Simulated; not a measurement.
# ScAl2P3: one candidate of a structure search, part 2 of 3

The task: take a trial cell of ScAl2P3 to zero force and stress.

DFT PBE, scalar-relativistic, plane waves, PAW.

## 4. Spin check on a coarse mesh

The input, input.yaml:

```yaml
crystal:
  lattice:
    - [6.0792284146, 0.0, 0.0]
    - [-3.0396142073, 5.2647662425, 0.0]
    - [0.0, 0.0, 3.4689523821]
  atoms:
    - { symbol: Sc, position: [0.0, 0.0, 0.0], spin: 1.0 }
    - { symbol: Al, position: [0.3333333333, 0.6666666667, 0.0] }
    - { symbol: Al, position: [0.6666666667, 0.3333333333, 0.0] }
    - { symbol: P, position: [0.5, 0.0, 0.5] }
    - { symbol: P, position: [0.5, 0.5, 0.5] }
    - { symbol: P, position: [0.0, 0.5, 0.5] }
basis:
  ecutwfc: 420
kpoints:
  mp_grid: { grid: [3, 3, 6] }
hamiltonian:
  xc: pbe
scf:
  occupations: { method: gaussian, width: 0.1 }
  lower_state_search: "off"
output:
  forces: true
  stress: true
  eigenvalues: true
  populations: true
magnetization:
  spin_polarized: true
```

Started as:

```sh
$ dft run input.yaml --threads 1 --pin off --max-ram 2560MiB --backend cpu --events-out ev --progress --plain --runs-dir out
```

The program printed, cut to the lines that bear on the results:

```text
[...]
SCF converged after 45 iterations
Magnetization: 0.0000 μB (16.0000 up, 16.0000 down)
Absolute magnetization: 0.0000 μB (∫|ρ↑−ρ↓|, with the PAW one-centre terms)
Spin contamination: 0.0000 ħ² per cell (⟨S²⟩ above its minimum at these occupations)
[...]
        0.000000       0.000000       0.737584
  P = ⅓ Tr σ = -0.2294 GPa (-2.294 kbar)
--- Band table (eV; the first three rows and the last of 24) ---
[... band rows left out ...]
[...]
--- Löwdin populations: 6 sites ---
  site symbol       q [e]    m [muB]
     0     Sc     10.2125     0.0000
     1     Al      2.8606    -0.0000
     2     Al      2.8606    -0.0000
     3      P      5.2195    -0.0000
     4      P      5.2195    -0.0000
     5      P      5.2195    -0.0000
  spilling = 0.012746 (of n_electrons = 32.000000)
```

It took 66 s on 1 thread of Intel Xeon at 2.50GHz (Skylake/Cascade Lake), shared host; peak memory 0.48 GiB.

Site by site:

```tsv
atom	Löwdin electrons
Sc1	10.21
Al2	2.86
Al3	2.86
P4	5.22
P5	5.22
P6	5.22
```

The Löwdin counts miss 0.41 of the 32 electrons, which the atomic orbitals do not span, so they are no charges.

The same cell is solved with trial moments on Sc. The largest site moment that stays is 0.00 μB and the cell's total 0.00 μB. The workflow keeps spin only above 0.25 μB on a site, so the next run goes without spin.

## 5. Relaxation on the finer mesh

The end of the coarse run is made exact in the group found at a tolerance of 0.06 Å and reduced to its primitive cell.

The input, input.yaml:

```yaml
crystal:
  lattice:
    - [6.0792284146, 0.0, 0.0]
    - [-3.0396142073, 5.2647662425, 0.0]
    - [0.0, 0.0, 3.4689523821]
  atoms:
    - { symbol: Sc, position: [0.0, 0.0, 0.0] }
    - { symbol: Al, position: [0.3333333333, 0.6666666667, 0.0] }
    - { symbol: Al, position: [0.6666666667, 0.3333333333, 0.0] }
    - { symbol: P, position: [0.5, 0.0, 0.5] }
    - { symbol: P, position: [0.5, 0.5, 0.5] }
    - { symbol: P, position: [0.0, 0.5, 0.5] }
basis:
  ecutwfc: 420
kpoints:
  mp_grid: { grid: [6, 6, 12] }
hamiltonian:
  xc: pbe
scf:
  occupations: { method: gaussian, width: 0.1 }
output:
  forces: true
  stress: true
  eigenvalues: true
relax:
  adjacent_minimum: "off"
  f_tol: 0.01
  max_steps: 80
  cell: { stress_tol: 0.05 }
```

Started as:

```sh
$ dft run input.yaml --threads 1 --pin off --max-ram 2560MiB --backend cpu --events-out ev --progress --plain --runs-dir out
```

The program printed:

```text
Warning: RAYON_NUM_THREADS=1 ignored (pool sized by the plan → 1); use --threads N
Engine: dft, x86_64-unknown-linux-gnu
Pseudopotentials: kind: paw
Pseudopotential: Sc, paw, valence charge 11, recommended cutoff 420 eV (normal), Sc.paw
Pseudopotential: Al, paw, valence charge 3, recommended cutoff 420 eV (normal), Al.paw
Pseudopotential: P, paw, valence charge 5, recommended cutoff 420 eV (normal), P.paw
Functional definition: PBE
  parameter kappa = 0.804
  parameter beta = 0.06672455060314922
  exchange = pbe_x(kappa = kappa, mu = beta*pi^2/3)
  correlation = pbe_c(beta = beta)
Crystal: 6 atoms, lattice volume = 111.026 Å³
Basis set: ecut = 420 eV, 2177 PW (Γ), exchange–correlation on 90×90×48 points (8 copies of the dense FFT grid, shifted against one another)
Bands: 22, of which v1, the nominal top of the filled ones, is band 16 counted from 1 (15 counted from 0)
Symmetry: 24 space group operations
Space group: P6/mmm (ITA 191), of the structure as read, at distance tolerance 4.8e-5 Å
k-points: 49 of 432
Non-local potential: Sc, projectors of the file, l = 0: 3, l = 1: 2, l = 2: 3, l = 3: 1
Non-local potential: Al, projectors of the file, l = 0: 2, l = 1: 2, l = 2: 1
Non-local potential: P, projectors of the file, l = 0: 2, l = 1: 2, l = 2: 2
PAW form: soft (Blöchl's): semilocal exchange-correlation on the pseudo side does not see the compensation charge
PAW one-centre angular grid: Sc, 590 points (default); XC on 64 Gauss nodes
PAW one-centre angular grid: Al, 110 points (default); XC on 64 Gauss nodes
PAW one-centre angular grid: P, 110 points (default); XC on 64 Gauss nodes
Initial density: superposition of atomic densities (neutral atoms: chi_scale 0, normalization atom), corrected by the library's trained network
Initial wavefunctions: pseudopotential atomic-orbital guess
Functional: x = pbe(κ = 0.804, μ = 0.2195149727645171), c = pbe(β = 0.06672455060314922)
SCF iter   1: F=—  HF=-5477.321747 eV  |F-HF|=—  |Δ(HF+E_count)|=         —  Δρ=4.00e-3  dr2=2.18e-2  ethr=1.77e-3  ⟨swp⟩=7.3  Hψ=6130  notcnv=0
preconditioner: auto → Kerker (q_TF=auto, 2.217 Å⁻¹)  [metal: Δε(μ)=0.027 eV  Ē_g=6.360 eV  σ=0.100 eV  W_gap=0.15  n_scr=26 (ndim 8)  ℏωp=17.3 eV  f_vac=0.000  D(μ)=5.05/eV (n_scr^D=44)]
SCF iter   2: F=—  HF=-5477.319182 eV  |F-HF|=—  |Δ(HF+E_count)|=   2.57e-3  Δρ=2.15e-3  dr2=5.42e-3  ethr=6.82e-5  ⟨swp⟩=1.9  Hψ=1618  notcnv=0  defer=2
SCF iter   3: F=—  HF=-5477.318550 eV  |F-HF|=—  |Δ(HF+E_count)|=   6.32e-4  Δρ=5.28e-4  dr2=4.65e-4  ethr=1.69e-5  ⟨swp⟩=2.1  Hψ=1367  notcnv=0  defer=2
SCF iter   4: F=—  HF=-5477.318489 eV  |F-HF|=—  |Δ(HF+E_count)|=   6.11e-5  Δρ=1.07e-4  dr2=1.39e-5  ethr=1.45e-6  ⟨swp⟩=1.9  Hψ=1346  notcnv=0  defer=2
SCF iter   5: F=—  HF=-5477.318505 eV  |F-HF|=—  |Δ(HF+E_count)|=   1.59e-5  Δρ=2.22e-5  dr2=6.41e-7  ethr=4.34e-8  ⟨swp⟩=2.8  Hψ=1736  notcnv=0  defer=2
SCF iter   6: F=-5477.318505 eV  HF=-5477.318505 eV  |F-HF|=3.46e-8  |Δ(HF+E_count)|=   7.35e-8  Δρ=6.19e-6  dr2=6.49e-8  ethr=3.13e-10  ⟨swp⟩=9.0  Hψ=5408  notcnv=0
SCF 1 converged in 6 iterations: F = -5477.318505 eV  dr2 = 6.49e-8
relax step   1: F+E_penalty+E_count = -5477.31850469 eV  Δ(F+E_penalty+E_count) = +0.000e0 eV  max|allowed force component| = 4.163e-17 eV/Å  Δτ_max = 0.0000 Å  P = +0.050 GPa  Ω = 111.026 Å³  (6 SCF iters, dr2 threshold 1.00e-7 eV, accepted)
Crystal: 6 atoms, lattice volume = 110.626 Å³
Basis set: ecut = 420 eV, 2165 PW (Γ), exchange–correlation on 90×90×48 points (8 copies of the dense FFT grid, shifted against one another)
Initial density: handed on by an earlier stage of this run
Initial wavefunctions: those handed on with the density
iter 1 solved again at ethr=7.66e-5 eV; its pass at ethr=3.10e-3 eV (dr2=2.45e-2 eV) is discarded
SCF iter   1: F=—  HF=-5477.325967 eV  |F-HF|=—  |Δ(HF+E_count)|=         —  Δρ=2.76e-3  dr2=2.52e-2  ethr=7.66e-5  ⟨swp⟩=1.5  Hψ=6117  notcnv=0
preconditioner: auto → Kerker (q_TF=auto, 2.219 Å⁻¹)  [metal: Δε(μ)=0.013 eV  Ē_g=6.386 eV  σ=0.100 eV  W_gap=0.07  n_scr=26 (ndim 8)  ℏωp=17.3 eV  f_vac=0.000  D(μ)=5.27/eV (n_scr^D=44)]
SCF iter   2: F=—  HF=-5477.324058 eV  |F-HF|=—  |Δ(HF+E_count)|=   1.91e-3  Δρ=1.40e-3  dr2=6.79e-3  ethr=7.66e-5  ⟨swp⟩=1.1  Hψ=1081  notcnv=0
SCF iter   3: F=—  HF=-5477.323259 eV  |F-HF|=—  |Δ(HF+E_count)|=   8.00e-4  Δρ=1.95e-4  dr2=7.10e-5  ethr=2.12e-5  ⟨swp⟩=1.6  Hψ=1128  notcnv=0
SCF iter   4: F=—  HF=-5477.323255 eV  |F-HF|=—  |Δ(HF+E_count)|=   3.58e-6  Δρ=4.44e-5  dr2=3.32e-6  ethr=2.22e-7  ⟨swp⟩=2.2  Hψ=1444  notcnv=0
iter 5 did not close the SCF: its close was put off for the readings that it lacked (scf_convergence_deferred on its scf_iter line)
SCF iter   5: F=-5477.323255 eV  HF=-5477.323255 eV  |F-HF|=4.90e-9  |Δ(HF+E_count)|=   6.82e-9  Δρ=1.03e-5  dr2=8.41e-8  ethr=1.04e-8  ⟨swp⟩=2.1  Hψ=1503  notcnv=0
SCF iter   6: F=-5477.323255 eV  HF=-5477.323255 eV  |F-HF|=1.62e-10  |Δ(HF+E_count)|=   1.98e-8  Δρ=1.84e-6  dr2=3.46e-9  ethr=2.63e-10  ⟨swp⟩=3.9  Hψ=4809  notcnv=0
SCF 2 converged in 6 iterations: F = -5477.323255 eV  dr2 = 3.46e-9
relax step   2: F+E_penalty+E_count = -5477.32325498 eV  Δ(F+E_penalty+E_count) = -4.750e-3 eV  max|allowed force component| = 3.701e-17 eV/Å  Δτ_max = 0.0000 Å  P = -0.220 GPa  Ω = 110.626 Å³  energy of the carried Pulay correction = +7.921e-5 eV  (6 SCF iters, dr2 threshold 6.00e-7 eV, accepted)
Crystal: 6 atoms, lattice volume = 110.352 Å³
iter 1 solved again at ethr=2.07e-6 eV; its pass at ethr=3.10e-3 eV (dr2=6.62e-4 eV) is discarded
SCF iter   1: F=—  HF=-5477.323647 eV  |F-HF|=—  |Δ(HF+E_count)|=         —  Δρ=4.42e-4  dr2=6.41e-4  ethr=2.07e-6  ⟨swp⟩=2.6  Hψ=6102  notcnv=0
preconditioner: auto → Kerker (q_TF=auto, 2.220 Å⁻¹)  [metal: Δε(μ)=0.009 eV  Ē_g=6.431 eV  σ=0.100 eV  W_gap=0.05  n_scr=26 (ndim 8)  ℏωp=17.3 eV  f_vac=0.000  D(μ)=5.17/eV (n_scr^D=44)]
SCF iter   2: F=—  HF=-5477.323598 eV  |F-HF|=—  |Δ(HF+E_count)|=   4.94e-5  Δρ=2.21e-4  dr2=1.70e-4  ethr=2.00e-6  ⟨swp⟩=1.0  Hψ=1080  notcnv=0
SCF iter   3: F=—  HF=-5477.323578 eV  |F-HF|=—  |Δ(HF+E_count)|=   1.98e-5  Δρ=2.96e-5  dr2=1.49e-6  ethr=5.32e-7  ⟨swp⟩=1.6  Hψ=1125  notcnv=0
SCF iter   4: F=—  HF=-5477.323579 eV  |F-HF|=—  |Δ(HF+E_count)|=   7.25e-7  Δρ=6.32e-6  dr2=6.78e-8  ethr=4.65e-9  ⟨swp⟩=2.5  Hψ=1614  notcnv=0
iter 5 did not close the SCF: its close was put off for the readings that it lacked (scf_convergence_deferred on its scf_iter line)
SCF iter   5: F=-5477.323579 eV  HF=-5477.323579 eV  |F-HF|=1.09e-11  |Δ(HF+E_count)|=   3.91e-9  Δρ=1.56e-6  dr2=1.94e-9  ethr=2.12e-10  ⟨swp⟩=2.1  Hψ=1489  notcnv=0
SCF iter   6: F=-5477.323579 eV  HF=-5477.323579 eV  |F-HF|=1.09e-11  |Δ(HF+E_count)|=  4.12e-10  Δρ=2.69e-7  dr2=9.54e-11  ethr=6.05e-12  ⟨swp⟩=2.7  Hψ=4192  notcnv=0
SCF 3 converged in 6 iterations: F = -5477.323579 eV  dr2 = 9.54e-11
relax step   3: F+E_penalty+E_count = -5477.32357892 eV  Δ(F+E_penalty+E_count) = -3.239e-4 eV  max|allowed force component| = 2.236e-17 eV/Å  Δτ_max = 0.0000 Å  P = -0.113 GPa  Ω = 110.352 Å³  energy of the carried Pulay correction = +1.319e-4 eV  (6 SCF iters, dr2 threshold 1.31e-7 eV, accepted)
Crystal: 6 atoms, lattice volume = 110.163 Å³
iter 1 solved again at ethr=1.23e-7 eV; its pass at ethr=3.10e-3 eV (dr2=3.95e-5 eV) is discarded
SCF iter   1: F=—  HF=-5477.323679 eV  |F-HF|=—  |Δ(HF+E_count)|=         —  Δρ=1.15e-4  dr2=3.71e-5  ethr=1.23e-7  ⟨swp⟩=2.6  Hψ=6498  notcnv=0
preconditioner: auto → Kerker (q_TF=auto, 2.220 Å⁻¹)  [metal: Δε(μ)=0.009 eV  Ē_g=6.444 eV  σ=0.100 eV  W_gap=0.05  n_scr=26 (ndim 8)  ℏωp=17.3 eV  f_vac=0.000  D(μ)=5.16/eV (n_scr^D=44)]
SCF iter   2: F=—  HF=-5477.323677 eV  |F-HF|=—  |Δ(HF+E_count)|=   2.06e-6  Δρ=5.97e-5  dr2=1.04e-5  ethr=1.16e-7  ⟨swp⟩=1.0  Hψ=1078  notcnv=0
SCF iter   3: F=—  HF=-5477.323676 eV  |F-HF|=—  |Δ(HF+E_count)|=   1.50e-6  Δρ=7.80e-6  dr2=7.76e-8  ethr=3.26e-8  ⟨swp⟩=1.7  Hψ=1133  notcnv=0
iter 4 did not close the SCF: its close was put off for the readings that it lacked (scf_convergence_deferred on its scf_iter line)
SCF iter   4: F=-5477.323676 eV  HF=-5477.323676 eV  |F-HF|=1.15e-9  |Δ(HF+E_count)|=   9.83e-9  Δρ=1.74e-6  dr2=4.82e-9  ethr=2.42e-10  ⟨swp⟩=2.7  Hψ=1717  notcnv=0
iter 5 did not close the SCF: its close was put off for the readings that it lacked (scf_convergence_deferred on its scf_iter line)
SCF iter   5: F=-5477.323676 eV  HF=-5477.323676 eV  |F-HF|=1.14e-10  |Δ(HF+E_count)|=  3.51e-10  Δρ=4.52e-7  dr2=2.74e-10  ethr=1.51e-11  ⟨swp⟩=2.6  Hψ=1667  notcnv=0
SCF iter   6: F=-5477.323676 eV  HF=-5477.323676 eV  |F-HF|=2.73e-12  |Δ(HF+E_count)|=  7.28e-12  Δρ=8.52e-8  dr2=1.36e-11  ethr=1.00e-12  ⟨swp⟩=2.3  Hψ=3589  notcnv=0
SCF 4 converged in 6 iterations: F = -5477.323676 eV  dr2 = 1.36e-11
relax step   4: F+E_penalty+E_count = -5477.32367590 eV  Δ(F+E_penalty+E_count) = -9.697e-5 eV  max|allowed force component| = 9.252e-18 eV/Å  Δτ_max = 0.0000 Å  P = +0.002 GPa  Ω = 110.163 Å³  energy of the carried Pulay correction = +1.678e-4 eV  (6 SCF iters, dr2 threshold 5.81e-8 eV, accepted)
Initial wavefunctions: pseudopotential atomic-orbital guess (no wavefunctions were taken with the density)
iter 1 solved again at ethr=7.63e-7 eV; its pass at ethr=3.10e-3 eV (dr2=2.44e-4 eV) is discarded
SCF iter   1: F=—  HF=-5477.323540 eV  |F-HF|=—  |Δ(HF+E_count)|=         —  Δρ=1.31e-5  dr2=2.22e-8  ethr=7.63e-7  ⟨swp⟩=3.3  Hψ=8824  notcnv=0
eigensolver tolerance schedule: the retry pair's looser diagonalisation over-reported the residual by 11013.53 of it (diagonalisation noise at an unbounded share of the residual, at the tolerance the schedule requests for it); recorded, not acted on — ethr = c·dr2/N_el stays at c = 1.0e-1
preconditioner: auto → Kerker (q_TF=auto, 2.220 Å⁻¹)  [metal: Δε(μ)=0.008 eV  Ē_g=6.445 eV  σ=0.100 eV  W_gap=0.04  n_scr=26 (ndim 8)  ℏωp=17.3 eV  f_vac=0.000  D(μ)=5.15/eV (n_scr^D=44)]
SCF iter   2: F=—  HF=-5477.323542 eV  |F-HF|=—  |Δ(HF+E_count)|=   2.26e-6  Δρ=6.64e-6  dr2=5.43e-9  ethr=6.93e-11  ⟨swp⟩=3.5  Hψ=2422  notcnv=0
SCF iter   3: F=—  HF=-5477.323542 eV  |F-HF|=—  |Δ(HF+E_count)|=   4.75e-8  Δρ=1.71e-6  dr2=4.71e-10  ethr=1.70e-11  ⟨swp⟩=2.6  Hψ=1878  notcnv=0
iter 4 did not close the SCF: its close was put off for the readings that it lacked (scf_convergence_deferred on its scf_iter line)
SCF iter   4: F=-5477.323542 eV  HF=-5477.323542 eV  |F-HF|=9.09e-13  |Δ(HF+E_count)|=   3.13e-9  Δρ=1.09e-7  dr2=9.53e-12  ethr=1.47e-12  ⟨swp⟩=2.0  Hψ=1682  notcnv=0
iter 5 did not close the SCF: its close was put off for the readings that it lacked (scf_convergence_deferred on its scf_iter line)
SCF iter   5: F=-5477.323542 eV  HF=-5477.323542 eV  |F-HF|=9.09e-13  |Δ(HF+E_count)|=  4.55e-12  Δρ=3.25e-8  dr2=1.37e-12  ethr=1.00e-12  ⟨swp⟩=1.0  Hψ=1078  notcnv=0
iter 6 did not close the SCF: its close was put off for the readings that it lacked (scf_convergence_deferred on its scf_iter line)
SCF iter   6: F=-5477.323542 eV  HF=-5477.323542 eV  |F-HF|=9.09e-13  |Δ(HF+E_count)|=  9.09e-13  Δρ=5.37e-9  dr2=3.52e-14  ethr=1.00e-12  ⟨swp⟩=1.0  Hψ=1079  notcnv=0
iter 7 did not close the SCF: its close was put off for the readings that it lacked (scf_convergence_deferred on its scf_iter line)
SCF iter   7: F=-5477.323542 eV  HF=-5477.323542 eV  |F-HF|=9.09e-13  |Δ(HF+E_count)|=  1.82e-12  Δρ=1.23e-9  dr2=2.16e-15  ethr=1.00e-12  ⟨swp⟩=1.0  Hψ=1079  notcnv=0
SCF iter   8: F=-5477.323542 eV  HF=-5477.323542 eV  |F-HF|=9.09e-13  |Δ(HF+E_count)|=  9.09e-13  Δρ=3.23e-10  dr2=1.10e-16  ethr=1.00e-12  ⟨swp⟩=3.7  Hψ=3897  notcnv=0
SCF 5 converged in 8 iterations: F = -5477.323542 eV  dr2 = 1.10e-16
relax step   5: F+E_penalty+E_count = -5477.32354186 eV  Δ(F+E_penalty+E_count) = +1.340e-4 eV  max|allowed force component| = 2.236e-17 eV/Å  Δτ_max = 0.0000 Å  P = -0.000 GPa  Ω = 110.163 Å³  stress off target by 7.74e-3 GPa  SCF on the basis re-selected at this cell (its energy is not comparable with the rows above)  (8 SCF iters)
basis re-selected at this cell: Δ(F+E_penalty+E_count) = +1.340e-4 eV, ΔP = -0.002 GPa vs the last step (what re-selecting the basis moved, of the pressure what is left beyond the Pulay correction that the steps carried, after the strain that the cell walked since its last selection, with what the two solves' SCF thresholds leave and, on support functions, any second-order correction that the steps lacked; it is no measure of the basis error at this ecutwfc). This SCF's stress stands 7.74e-3 GPa from its target on what of the cell is left free (relax.cell.stress_tol is 5.00e-2 GPa) and its largest allowed force component is 2.24e-17 eV/Å (relax.f_tol is 1.00e-2 eV/Å): within both
SCF converged after 8 iterations
Free energy (F): -5477.323542 eV
Harris-Foulkes:  -5477.323542 eV  (|F-HF|=9.09e-13)
Internal energy: -5477.297775 eV  (E = F + TS)
E sigma→0 (E₀):  -5477.310659 eV
Entropy (-TS):   -0.025767 eV (-4.294 meV/atom)
Fermi energy:    8.691350 eV
--- Per-component energies (eV) ---
  E_band       = -127.231729
  E_kinetic    = 517.678534
  E_local      = -1088.390936  (includes V_loc(G=0)·N_el)
  E_nonlocal   = 206.019454
  E_hartree    = 376.708849
  E_xc         = -368.467373
  E_vxc        = -369.735040  (∫ρ·V_xc dr)
  E_paw        = -3598.319700  (= ΣΔE_a)
  E_vpaw       = -146.221453  (= ΣTr[D̂ρ^β])
  E_aug_tail   = 0.000015  (compensation charges beyond the density's cutoff)
  E_ewald      = -1522.526617
  E_smearing   = -0.025767  (= −TS)
  E_closure    = 0.000000  (closes the sum)
  Σ components = -5477.323542   (vs F -5477.323542, Δ=0.00e0)
--- Forces (eV/Å), atoms counted from 1 ---
  atom   1  Sc     0.00000000     0.00000000     0.00000000
  atom   2  Al    -0.00000000     0.00000000     0.00000000
  atom   3  Al    -0.00000000    -0.00000000     0.00000000
  atom   4  P      0.00000000     0.00000000     0.00000000
  atom   5  P      0.00000000     0.00000000     0.00000000
  atom   6  P     -0.00000000     0.00000000     0.00000000
  max |Σ_I F_I| component: 6.94e-18 eV/Å
--- Stress (GPa, compression-positive) ---
       -0.003912      -0.000000       0.000000
        0.000000      -0.003912       0.000000
        0.000000       0.000000       0.007735
  P = ⅓ Tr σ = -0.0000 GPa (-0.000 kbar)
--- Band table (eV; the first three rows and the last of 49) ---
  k-point 0: bands = ["-42.0458", "-20.6849", "-20.6849", "-20.4952", "-5.0320", "-1.6857", "-1.6857", "0.2141", "3.6204", "3.6204", "5.7372", "7.1358", "8.3259", "8.3599", "8.3599", "9.4340", "9.4340", "9.5695", "9.5695", "9.8569", "10.1296", "10.1296"]
  k-point 1: bands = ["-42.0453", "-20.6843", "-20.6843", "-20.5017", "-4.9651", "-1.6260", "-1.6260", "0.2821", "3.6746", "3.6746", "4.9815", "7.2511", "7.7772", "7.7772", "8.9310", "9.5512", "9.5512", "9.5831", "9.5831", "9.8969", "10.1364", "10.1364"]
  k-point 2: bands = ["-42.0439", "-20.6825", "-20.6825", "-20.5196", "-4.7690", "-1.4519", "-1.4519", "0.4815", "3.6779", "3.8322", "3.8322", "6.6870", "6.6870", "7.5860", "8.9823", "9.4734", "9.4734", "9.5723", "9.7397", "9.7397", "10.0103", "10.1750"]
  k-point 48: bands = ["-42.0382", "-20.6754", "-20.6754", "-20.5922", "-2.5480", "-2.5480", "-0.6219", "1.3578", "1.3578", "3.3750", "4.6546", "4.6546", "5.9401", "8.0173", "8.0173", "8.1236", "8.1236", "8.2963", "8.7747", "9.8506", "9.8506", "10.1075"]
--- Relaxed structure (4 steps of the walk, 4 accepted, 1 SCFs on fresh bases) ---
  F+E_penalty+E_count = -5477.32354186 eV   max|allowed force component| = 2.236e-17 eV/Å   (the final SCF, on the basis selected at the relaxed cell)
  cell:  # Å, volume = 110.1634 Å³
    - [6.030375085610884, 0.0, 0.0]
    - [-3.015187542805442, 5.222458018487786, 0.0]
    - [0.0, 0.0, 3.4979847207503565]
  atoms:
    - { symbol: Sc, position: [-8.449977940656376e-35, -3.2707408727446624e-35, 0.0] }
    - { symbol: Al, position: [0.33333333333333326, 0.6666666666666666, 0.0] }
    - { symbol: Al, position: [0.6666666666666667, 0.33333333333333326, 0.0] }
    - { symbol: P, position: [0.5, -2.1656750244775336e-35, 0.49999999999999994] }
    - { symbol: P, position: [0.5, 0.49999999999999994, 0.49999999999999994] }
    - { symbol: P, position: [-2.7755575615628914e-17, 0.49999999999999994, 0.49999999999999994] }
```

Run time: 91 s. Hardware: 1 thread of Intel Xeon at 2.50GHz (Skylake/Cascade Lake), shared host; peak memory 0.46 GiB.

The steps of the relaxation:

| step | E - E(step 1) (eV/cell) | largest force component (eV/Å) | pressure (GPa) | volume (Å³) |
| --- | --- | --- | --- | --- |
| 1 | 0.0000 | 0.0000 | 0.05 | 111.03 |
| 2 | -0.0048 | 0.0000 | -0.22 | 110.63 |
| 3 | -0.0051 | 0.0000 | -0.11 | 110.35 |
| 4 | -0.0052 | 0.0000 | 0.00 | 110.16 |
| 5 | -0.0050 | 0.0000 | 0.00 | 110.16 |

Step 1 is the start. Step 5 repeats the geometry before it on a plane-wave basis chosen anew for that cell, so its energy need not be comparable with the rows above.

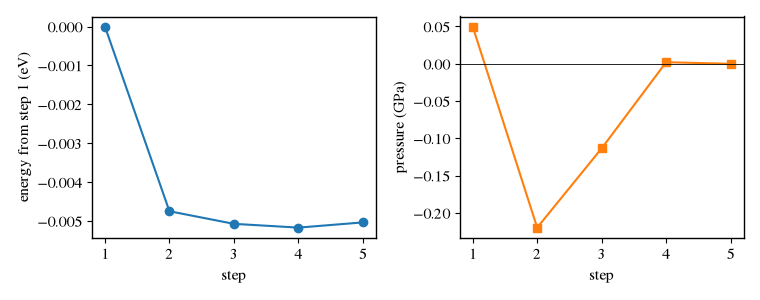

Energy and pressure along the relaxation.

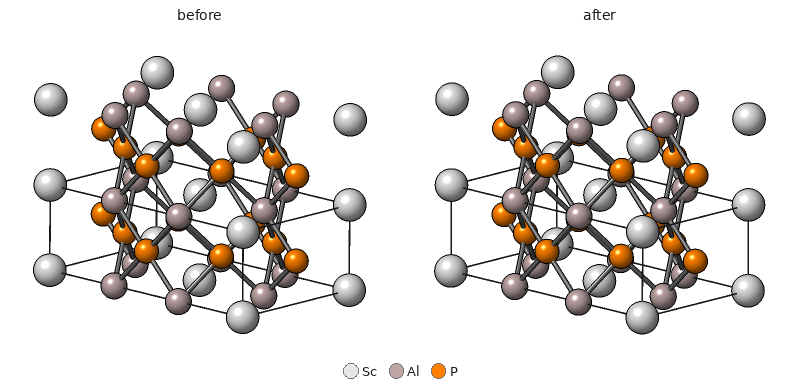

The structure before (left) and after (right) the relaxation, drawn at the same scale. The change is too small to see at this scale.

|  | before | after | change |
| --- | --- | --- | --- |
| a (Å) | 6.079 | 6.030 | -0.8 % |
| b (Å) | 6.079 | 6.030 | -0.8 % |
| c (Å) | 3.469 | 3.498 | +0.8 % |
| volume (Å³/atom) | 18.50 | 18.36 | -0.8 % |
| shortest distance (Å) | 2.467 | 2.468 | 0.0 % |
| space group (0.01 Å) | P6/mmm | P6/mmm | same |

Forces and stress were held to the start's 24 operations: a distortion of lower symmetry was not tested.

(Continued in part 3 of 3.)
